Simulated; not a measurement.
**Single-point calculation of TaRu**

System: TaRu (P4/mmm, 2 atoms in the cell).
Method: DFT, PBEsol, all-electron LAPW, Ueff = 4 eV on Ta d, no spin polarisation.

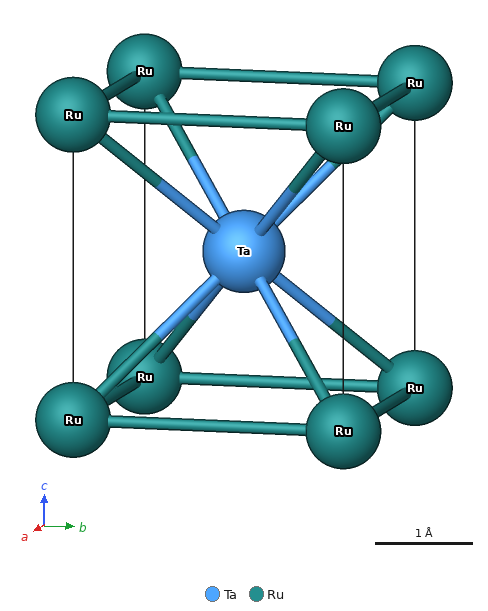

**Figure 1.** The input geometry (ball-and-stick view of the cell of the calculation, seen slightly off an axis). Near neighbours in the crystal (not all of them lie inside the picture): Ta has 8 Ru at 2.60 Å and 4 Ta at 2.89 Å; Ru has 4 Ru at 2.89 Å and 8 Ta at 2.60 Å.

### Key numbers

```json
{"quantity": "outcome", "value": "converged"}
{"quantity": "space group (tolerance 0.01 Å)", "value": "P4/mmm (123)"}
{"quantity": "electrons in bands (core shells apart)", "value": "75"}
{"quantity": "free energy", "value": "−547671.5771 eV"}
{"quantity": "Fermi energy", "value": "31.192 eV"}
{"quantity": "pressure", "value": "56.69 GPa"}
{"quantity": "largest force (length of the vector)", "value": "under 0.001 eV/Å"}
{"quantity": "hardware", "value": "1 thread of Arm Neoverse V1, 24 GiB of memory available, shared host"}
{"quantity": "wall time", "value": "46 s"}
{"quantity": "peak memory", "value": "0.48 GiB"}
```

### Remarks

Settings chosen away from the usual ones: hamiltonian.hubbard = {"sites": [{"species": "Ta", "l": "d", "u_eff": 4.0}], "double_counting": "fll"}, kpoints.mp_grid.grid = [8, 8, 7]. These settings are looser than, or depart from, a standard set-up, so the numbers are not reference values for this system. Spin–orbit coupling is left out, which matters for Ta.

### Input file
```yaml
crystal:
  lattice:
    - [2.8935856041, 0.0, 0.0]
    - [0.0, 2.8935856041, 0.0]
    - [0.0, 0.0, 3.2011181693]
  atoms:
    - { symbol: Ta, position: [0.5, 0.5, 0.5] }
    - { symbol: Ru, position: [0.0, 0.0, 0.0] }
kpoints:
  mp_grid: { grid: [8, 8, 7] }
  band_path:
    path:
      - [0.0, 0.0, 0.0]
      - [0.0, 0.5, 0.0]
      - [0.5, 0.5, 0.0]
      - [0.0, 0.0, 0.0]
      - [0.0, 0.0, 0.5]
      - [0.0, 0.5, 0.5]
      - [0.5, 0.5, 0.5]
      - [0.0, 0.0, 0.5]
      - [0.0, 0.5, 0.0]
    npoints: 6
scf:
  occupations: { method: fermi_dirac, width: 0.05 }
hamiltonian:
  xc: pbesol
  pseudopotentials: { kind: all_electron, lapw: { basis_error: 0.001 } }
  hubbard: { sites: [{ species: Ta, l: d, u_eff: 4.0 }], double_counting: fll }
output:
  forces: true
  stress: true
  eigenvalues: true
  populations: true
```

Command:
```bash
dft run input.yaml --threads 1 --pin off --max-ram 2048MiB --backend cpu --events-out ev --progress --plain --runs-dir out
```

### Output
```
Ta: projections on atomic orbitals take those of the free atom 1s2 2s2 2p6 3s2 3p6 3d10 4s2 4p6 4d10 4f14 5s2 5p6 5d3 6s2, of charge +0.00 (hamiltonian.pseudopotentials.projection_atoms)
Ru: projections on atomic orbitals take those of the free atom 1s2 2s2 2p6 3s2 3p6 3d10 4s2 4p6 4d7 5s1, of charge +0.00 (hamiltonian.pseudopotentials.projection_atoms)
LAPW: plane waves up to 9.058 Å⁻¹, error target 1.0e-3 eV per atom; small_component_spin mean_spin; Ru in spheres of 1.260 Å, 32 of its electrons in bands, Dirac shells []; Ta in spheres of 1.338 Å, 43 of its electrons in bands, Dirac shells [] (how accurate: hamiltonian.pseudopotentials.lapw.basis_error, Limitations)
Engine: dft, aarch64-unknown-linux-gnu
Pseudopotentials: kind: all_electron
Pseudopotential: Ta, LAPW, valence charge 43, lapw/all_electron/scalar/gaussian/Ta, Koelling and Harmon's equation, gaussian nucleus
Pseudopotential: Ru, LAPW, valence charge 32, lapw/all_electron/scalar/gaussian/Ru, Koelling and Harmon's equation, gaussian nucleus
Functional definition: PBEsol
  exchange = pbesol_x
  correlation = pbesol_c
Crystal: 2 atoms, lattice volume = 26.802 Å³
Basis set: ecut = 312.5804726791494 eV, 345 PW (Γ), exchange–correlation at level 2
Bands: 45, of which v1, the nominal top of the filled ones, is band 38 counted from 1 (37 counted from 0)
Symmetry: 16 space group operations
Space group: P4/mmm (ITA 123), of the structure as read, at distance tolerance 3.0e-5 Å
k-points: 60 of 448
Non-local potential: Ta, projectors of the file, none
Non-local potential: Ru, projectors of the file, none
Initial density: superposition of atomic densities (chi_scale 0.1, normalization cell, long waves kept (reshape's long-wave potential 0.00 eV rms))
Initial wavefunctions: plane waves of lowest kinetic energy (no species holds an atomic orbital)
Functional: x = pbesol(κ = 0.804, μ = 0.12345679012345678), c = pbesol(β = 0.046)
iter 1 solved again at ethr=6.09e-4 eV; its pass at ethr=1.00e-1 eV (dr2=4.57e-1 eV) is discarded
SCF iter   1: F=—  HF=-547672.083352 eV  |F-HF|=—  |Δ(HF+E_count)|=         —  Δρ=5.11e-2  dr2=4.58e-1  ethr=6.09e-4  ⟨swp⟩=2.4  Hψ=16288  notcnv=0
preconditioner: auto → Kerker (q_TF=auto, 3.239 Å⁻¹)  [metal: Δε(μ)=0.033 eV  Ē_g=26.384 eV  σ=0.050 eV  W_gap=0.16  n_scr=18 (ndim 8)  ℏωp=44.8 eV  f_vac=0.000  D(μ)=1.54/eV (n_scr^D=18)]
SCF iter   2: F=—  HF=-547671.791301 eV  |F-HF|=—  |Δ(HF+E_count)|=   2.92e-1  Δρ=3.90e-2  dr2=6.70e-1  ethr=6.09e-4  ⟨swp⟩=2.5  Hψ=8438  notcnv=0
SCF iter   3: F=—  HF=-547671.565561 eV  |F-HF|=—  |Δ(HF+E_count)|=   2.26e-1  Δρ=1.84e-2  dr2=5.54e-2  ethr=6.09e-4  ⟨swp⟩=2.0  Hψ=7689  notcnv=0
SCF iter   4: F=—  HF=-547671.574056 eV  |F-HF|=—  |Δ(HF+E_count)|=         —  Δρ=9.31e-3  dr2=1.77e-2  ethr=7.38e-5  ⟨swp⟩=2.0  Hψ=7970  notcnv=0
the basis was enlarged: its passes take 327.8 KiB over the memory plan, 1 of 1 planned eigensolver slots
SCF iter   5: F=—  HF=-547671.576616 eV  |F-HF|=—  |Δ(HF+E_count)|=   2.56e-3  Δρ=5.35e-3  dr2=6.57e-3  ethr=2.36e-5  ⟨swp⟩=2.0  Hψ=7974  notcnv=0
SCF iter   6: F=—  HF=-547671.577085 eV  |F-HF|=—  |Δ(HF+E_count)|=   4.68e-4  Δρ=2.10e-3  dr2=1.22e-3  ethr=8.76e-6  ⟨swp⟩=2.0  Hψ=7975  notcnv=0
SCF iter   7: F=—  HF=-547671.577174 eV  |F-HF|=—  |Δ(HF+E_count)|=   8.94e-5  Δρ=7.90e-4  dr2=2.15e-4  ethr=1.63e-6  ⟨swp⟩=2.0  Hψ=7973  notcnv=0
iter 8 solved again at ethr=1.67e-8 eV; its pass at ethr=2.86e-7 eV (dr2=1.25e-5 eV) is discarded
SCF iter   8: F=—  HF=-547671.577134 eV  |F-HF|=—  |Δ(HF+E_count)|=   3.98e-5  Δρ=2.28e-4  dr2=1.25e-5  ethr=1.67e-8  ⟨swp⟩=2.0  Hψ=13488  notcnv=0
SCF iter   9: F=—  HF=-547671.577133 eV  |F-HF|=—  |Δ(HF+E_count)|=   9.82e-7  Δρ=6.24e-5  dr2=7.10e-7  ethr=1.67e-8  ⟨swp⟩=2.0  Hψ=7974  notcnv=0
SCF iter  10: F=—  HF=-547671.577133 eV  |F-HF|=—  |Δ(HF+E_count)|=   4.32e-8  Δρ=2.07e-5  dr2=1.62e-7  ethr=9.47e-10  ⟨swp⟩=2.0  Hψ=7974  notcnv=0
SCF iter  11: F=-547671.577133 eV  HF=-547671.577133 eV  |F-HF|=2.11e-8  |Δ(HF+E_count)|=   3.56e-8  Δρ=7.76e-6  dr2=2.49e-8  ethr=2.17e-10  ⟨swp⟩=2.0  Hψ=7974  notcnv=0
SCF 1 converged in 11 iterations: F = -547671.577133 eV  dr2 = 2.49e-8
```

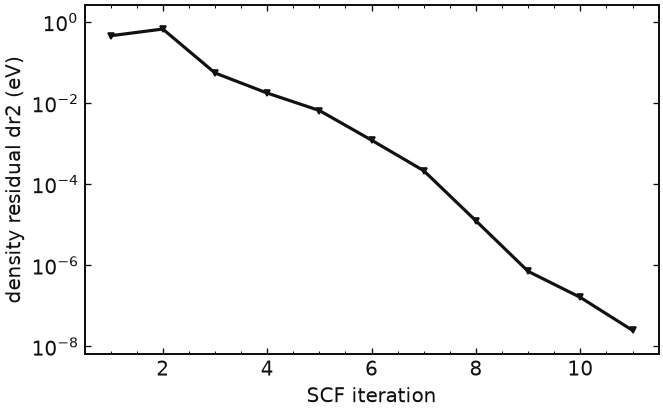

**Figure 2.** Convergence of the self-consistent field: density residual dr2 against the SCF iteration. The residual falls almost steadily, with no more than small rises.

```
NSCF: frozen V_eff on 49 k-points
SCF converged after 11 iterations
Free energy (F): -547671.577133 eV
Harris-Foulkes:  -547671.577133 eV  (|F-HF|=2.11e-8)
Internal energy: -547671.566949 eV  (E = F + TS)
E sigma→0 (E₀):  -547671.572041 eV
Entropy (-TS):   -0.010184 eV (-5.092 meV/atom)
Fermi energy:    31.192235 eV
--- Per-component energies (eV) ---
  E_band       = -8648.971446
  E_kinetic    = 601919.023241
  E_xc         = -12081.501827
  E_hubbard    = 4.773000  (on-site DFT+U / exact-exchange correction)
  E_vhub       = 1.544001  (the Hubbard potential's part of the band-sum identity)
  E_electrostatic = -1137513.861363  (all electrons and nuclei)
  E_smearing   = -0.010184  (= −TS)
  E_closure    = 0.000000  (closes the sum)
  E_atoms      = -547655.755643  (free atoms, spherical and without spin; not in F)
  Σ components = -547671.577133   (vs F -547671.577133, Δ=0.00e0)
  Basis errors (estimates in eV, not in F): energy 2.7e-4 per atom: plane waves 2.2e-4 (1.1e-4 summed), levels above the bands 1.1e-107, relativity 4.5e-8, radial functions 4.8e-5, core shells 2.3e-7; eigenvalues (radial functions only) 2.9e-6; not estimated: angular momenta, meshes, grids; target (lapw.basis_error) 1.0e-3; muffin-tin radii Ru 1.260 Å, Ta 1.338 Å
--- Forces (eV/Å), atoms counted from 1 ---
  atom   1  Ta    -0.00000000     0.00000000     0.00000000
  atom   2  Ru    -0.00000000     0.00000000     0.00000000
  max |Σ_I F_I| component: 7.89e-30 eV/Å
--- Stress (GPa, compression-positive) ---
       55.113128       0.000000       0.000000
        0.000000      55.113128       0.000000
        0.000000       0.000000      59.855004
  P = ⅓ Tr σ = 56.6938 GPa (566.938 kbar)
--- Band table (eV; the first three rows and the last of 60) ---
  k-point 0: bands = ["-412.2253", "-412.2186", "-412.2186", "-364.1118", "-364.1118", "-364.1076", "-238.5886", "-238.5792", "-238.5562", "-238.5562", "-238.5385", "-185.9005", "-185.8951", "-185.8909", "-185.8781", "-185.8781", "-41.9426", "-37.2642", "-12.0459", "-11.9520", "-11.9520", "-3.7191", "-3.5242", "-3.5242", "11.0054", "11.0054", "11.0133", "11.0150", "11.0325", "11.0358", "11.0358", "21.4744", "23.9368", "24.0835", "28.1874", "28.1874", "29.2802", "31.6544", "33.4932", "36.6224", "36.6224", "36.6440", "38.7735", "41.5552", "41.5552"]
  k-point 1: bands = ["-412.2253", "-412.2186", "-412.2186", "-364.1118", "-364.1118", "-364.1076", "-238.5886", "-238.5792", "-238.5562", "-238.5562", "-238.5385", "-185.9005", "-185.8951", "-185.8909", "-185.8781", "-185.8781", "-41.9397", "-37.2637", "-12.0549", "-11.9458", "-11.9458", "-3.7955", "-3.5315", "-3.5315", "11.0059", "11.0059", "11.0086", "11.0130", "11.0313", "11.0366", "11.0366", "21.9536", "24.3016", "24.3144", "28.2694", "28.2694", "29.4121", "31.0396", "33.4510", "35.3375", "35.3375", "36.3290", "37.6773", "43.3221", "43.3221"]
  k-point 2: bands = ["-412.2253", "-412.2186", "-412.2186", "-364.1118", "-364.1118", "-364.1076", "-238.5886", "-238.5792", "-238.5562", "-238.5562", "-238.5385", "-185.9005", "-185.8951", "-185.8909", "-185.8781", "-185.8781", "-41.9330", "-37.2598", "-12.0749", "-11.9318", "-11.9318", "-3.9659", "-3.5479", "-3.5479", "10.9984", "11.0064", "11.0064", "11.0083", "11.0285", "11.0387", "11.0387", "23.2445", "24.9786", "25.1750", "28.5269", "28.5269", "29.6299", "29.7460", "32.9453", "33.4325", "33.4325", "35.6094", "35.8748", "46.5729", "46.5729"]
  k-point 59: bands = ["-412.2252", "-412.2185", "-412.2185", "-364.1118", "-364.1118", "-364.1076", "-238.5886", "-238.5792", "-238.5562", "-238.5562", "-238.5385", "-185.9005", "-185.8951", "-185.8909", "-185.8781", "-185.8781", "-41.8749", "-37.1740", "-12.1851", "-12.1851", "-12.0330", "-4.2447", "-4.2447", "-3.9500", "10.9995", "10.9995", "11.0130", "11.0169", "11.0276", "11.0276", "11.0543", "26.4181", "26.8916", "26.8916", "27.1921", "28.4946", "28.4946", "31.0521", "31.6115", "35.9741", "37.5100", "40.2601", "41.6890", "42.0944", "42.0944"]
Occupation matrices written to [file]
--- Löwdin populations: 2 sites ---
  site symbol       q [e]
     0     Ta     72.7601
     1     Ru     44.0718
  spilling = 0.001436 (of n_electrons = 117.000000)
```

### File populations.tsv
```
# site	symbol	l	j	q
# orbitals = lowdin
# n_electrons = 117.000000
# spilling = 0.001436
# projection_atom_Ta: 1s2 2s2 2p6 3s2 3p6 3d10 4s2 4p6 4d10 4f14 5s2 5p6 5d3 6s2
# projection_atom_Ru: 1s2 2s2 2p6 3s2 3p6 3d10 4s2 4p6 4d7 5s1
0	Ta	0_1S	-	1.999999
0	Ta	0_2S	-	1.999970
0	Ta	0_3S	-	1.999626
0	Ta	0_4S	-	1.996136
0	Ta	0_5S	-	1.941116
0	Ta	0_6S	-	0.840472
0	Ta	1_2P	-	6.000000
0	Ta	1_3P	-	5.999998
0	Ta	1_4P	-	5.999890
0	Ta	1_5P	-	5.984394
0	Ta	2_3D	-	9.999999
0	Ta	2_4D	-	9.999940
0	Ta	2_5D	-	4.000174
0	Ta	3_4F	-	13.998434
1	Ru	0_1S	-	1.999994
1	Ru	0_2S	-	1.999756
1	Ru	0_3S	-	1.995907
1	Ru	0_4S	-	1.936101
1	Ru	0_5S	-	0.768674
1	Ru	1_2P	-	5.999999
1	Ru	1_3P	-	5.999854
1	Ru	1_4P	-	5.978867
1	Ru	2_3D	-	9.999971
1	Ru	2_4D	-	7.392717
```
